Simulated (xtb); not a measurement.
**One shape, several levels: ZrBrF3 (SMILES [F][Zr]([F])([F])[Br])**

We compute a comparison of 3 runs (GFN-FF, GFN1-xTB, GFN2-xTB) of ZrBrF3. 

The results are computed with xtb 6.7.1.

2 further runs of the same task are left out: 2 set aside as unsound or not needed.

## 1. The system as given

The species is ZrBrF3 (5 atoms), meant as a singlet with charge 0. SMILES: `[F][Zr]([F])([F])[Br]`. The shape comes from GFN2-xTB, which is rough for such elements, and wasn't checked as a minimum.

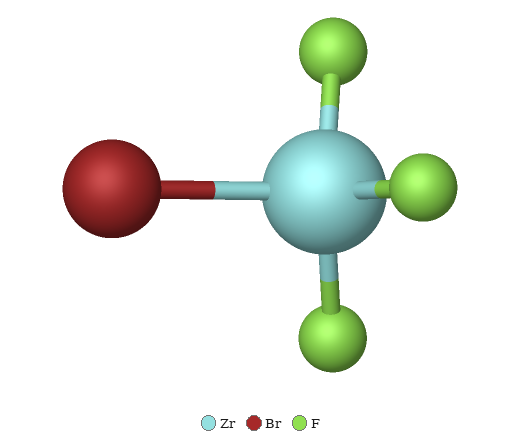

The structure, seen from a chosen angle (zirconium light teal, bromine red, fluorine green).

## 2. Energy and forces at GFN-FF (run 1)

Input file xtb.inp:

```
$chrg 0
$spin 0
$end
```

Input file input.xyz:

```xyz
5
ZrBrF3
Zr    -0.000360     0.002050    -0.223350
Br     0.005930    -0.016130     2.234210
F      1.781220     0.009160    -0.675460
F     -0.897230     1.547020    -0.656850
F     -0.889550    -1.542100    -0.678550
```

The run is started by

```console
$ xtb input.xyz --gff --grad -I xtb.inp --parallel 1 > input.out 2> xtb.err
```

Standard output:

```text
* xtb version 6.7.1
[...]
         ::                     SUMMARY                     ::
         :::::::::::::::::::::::::::::::::::::::::::::::::::::
         :: total energy              -0.686135652124 Eh    ::
         :: gradient norm              0.028612787301 Eh/a0 ::
         ::.................................................::
         :: bond energy               -0.504647569709 Eh    ::
         :: angle energy               0.000741809700 Eh    ::
         :: torsion energy             0.000000000000 Eh    ::
         :: repulsion energy           0.012644178040 Eh    ::
         :: electrostat energy        -0.192921733892 Eh    ::
         :: dispersion energy         -0.001952336263 Eh    ::
         :: HB energy                  0.000000000000 Eh    ::
         :: XB energy                  0.000000000000 Eh    ::
         :: bonded atm energy          0.000000000000 Eh    ::
         :: external energy            0.000000000000 Eh    ::
         :: add. restraining           0.000000000000 Eh    ::
         :: total charge               0.000000000000 e     ::
[...]
molecular dipole:
                 x           y           z       tot (Debye)
 q only:        0.003      -0.007       1.044       2.653
           -------------------------------------------------
          | TOTAL ENERGY               -0.686135652124 Eh   |
          | GRADIENT NORM               0.028612787301 Eh/α |
           -------------------------------------------------
########################################################################
[WARNING] Runtime exception occurred
-1- gfnff_setup: Could not read topology file.
########################################################################
[...]
```

Standard error:

```text
normal termination of xtb
```

It took 0.021 s on 1 thread of Intel Xeon Platinum 8559C (Emerald Rapids), shared host.

## 3. Energy and gradient at GFN1-xTB (run 2)

Input file start.xyz:

```xyz
5
BrF3Zr
Zr    -0.00036000     0.00205000    -0.22335000
Br     0.00593000    -0.01613000     2.23421000
F      1.78122000     0.00916000    -0.67546000
F     -0.89723000     1.54702000    -0.65685000
F     -0.88955000    -1.54210000    -0.67855000
```

The run is started by

```console
$ xtb start.xyz --grad --json --gfn 1 -u 0 | tee xtb.out
```

Standard output:

```text
* xtb version 6.7.1
[...]
          :  # basis functions                  32          :
[...]
          :  # electrons                        32          :
[...]
          :  Hamiltonian                  GFN1-xTB          :
[...]
          :  net charge                          0          :
          :  unpaired electrons                  0          :
[...]
   *** convergence criteria satisfied after 16 iterations ***
[...]
         ::                     SUMMARY                     ::
         :::::::::::::::::::::::::::::::::::::::::::::::::::::
         :: total energy             -20.974120870573 Eh    ::
         :: gradient norm              0.043925143126 Eh/a0 ::
         :: HOMO-LUMO gap              3.145998097507 eV    ::
         ::.................................................::
         :: SCC energy               -21.031703134460 Eh    ::
         :: -> electrostatic           0.141984769027 Eh    ::
         :: repulsion energy           0.058984978371 Eh    ::
         :: dispersion energy         -0.001402714484 Eh    ::
         :: halogen bond corr.         0.000000000000 Eh    ::
         :: add. restraining           0.000000000000 Eh    ::
         :: total charge               0.000000000000 e     ::
         :::::::::::::::::::::::::::::::::::::::::::::::::::::
[...]
        16        2.0000           -0.4578452             -12.4586 (HOMO)
        17                         -0.3422319              -9.3126 (LUMO)
[...]
          | TOTAL ENERGY              -20.974120870573 Eh   |
          | GRADIENT NORM               0.043925143126 Eh/α |
          | HOMO-LUMO GAP               3.145998097507 eV   |
           -------------------------------------------------
[...]
```

Standard error:

```text
normal termination of xtb
```

Run time: 0.03 s. Hardware: 1 thread of Intel Xeon Platinum 8559C (Emerald Rapids), shared host.

## 4. Energy and gradient at GFN2-xTB (run 3)

Input file input.inp:

```
$chrg 0
$spin 0
$end
```

Input file mol.xyz:

```xyz
5
ZrBrF3
Zr    -0.00036000     0.00205000    -0.22335000
Br     0.00593000    -0.01613000     2.23421000
F      1.78122000     0.00916000    -0.67546000
F     -0.89723000     1.54702000    -0.65685000
F     -0.88955000    -1.54210000    -0.67855000
```

The run is started by

```console
$ xtb mol.xyz --gfn 2 --grad --json --input input.inp --parallel 1 > out.txt 2> xtb.err
```

Standard output:

```text
* xtb version 6.7.1
[...]
          :  # basis functions                  32          :
[...]
          :  # electrons                        32          :
[...]
          :  Hamiltonian                  GFN2-xTB          :
[...]
          :  net charge                          0          :
          :  unpaired electrons                  0          :
[...]
   *** convergence criteria satisfied after 12 iterations ***
[...]
         ::                     SUMMARY                     ::
         :::::::::::::::::::::::::::::::::::::::::::::::::::::
         :: total energy             -20.297025891157 Eh    ::
         :: gradient norm              0.000426628926 Eh/a0 ::
         :: HOMO-LUMO gap              4.021735142697 eV    ::
         ::.................................................::
         :: SCC energy               -20.347135632905 Eh    ::
         :: -> isotropic ES            0.080867754105 Eh    ::
         :: -> anisotropic ES         -0.013678183191 Eh    ::
         :: -> anisotropic XC         -0.021624352472 Eh    ::
         :: -> dispersion             -0.002541372761 Eh    ::
         :: repulsion energy           0.050109741748 Eh    ::
         :: add. restraining           0.000000000000 Eh    ::
         :: total charge              -0.000000000000 e     ::
         :::::::::::::::::::::::::::::::::::::::::::::::::::::
[...]
        16        2.0000           -0.4656279             -12.6704 (HOMO)
        17                         -0.3178319              -8.6486 (LUMO)
[...]
          | TOTAL ENERGY              -20.297025891157 Eh   |
          | GRADIENT NORM               0.000426628926 Eh/α |
          | HOMO-LUMO GAP               4.021735142697 eV   |
           -------------------------------------------------
[...]
```

Standard error:

```text
normal termination of xtb
```

It took 0.029 s on 1 thread of Intel Xeon Platinum 8559C (Emerald Rapids), shared host.

## 5. All runs side by side

```csv
run,level,energy (Eh),dipole moment (D),dispersion energy (kJ/mol),largest force (eV/Å),wall time
1,GFN-FF,-0.686136,2.65,-5.13,0.817,0.021 s
2,GFN1-xTB,-20.974121,1.61,-3.68,1.614,0.03 s
3,GFN2-xTB,-20.297026,4.15,-6.67,0.017,0.029 s
```

## 6. What came out

| quantity | value |
| --- | --- |
| run 3: total energy | -20.29703 Eh |
| run 3: dipole moment | 4.15 D |
| run 3: HOMO energy | -12.67 eV |
| run 3: LUMO energy | -8.65 eV |
| run 3: HOMO–LUMO gap | 4.02 eV |
| run 3: dispersion energy | -6.67 kJ/mol |
| run 3: largest force on an atom | 0.017 eV/Å |
| run 3: mean polarisability (D4 model) | 59.5 bohr³ |

In words: The dipole moment (its size) runs from 1.61 D (GFN1-xTB) to 4.15 D (GFN2-xTB). Force-field and semi-empirical energies have zeros of their own, so their totals don't compare. All runs together took 0.08 s, the longest 0.03 s.
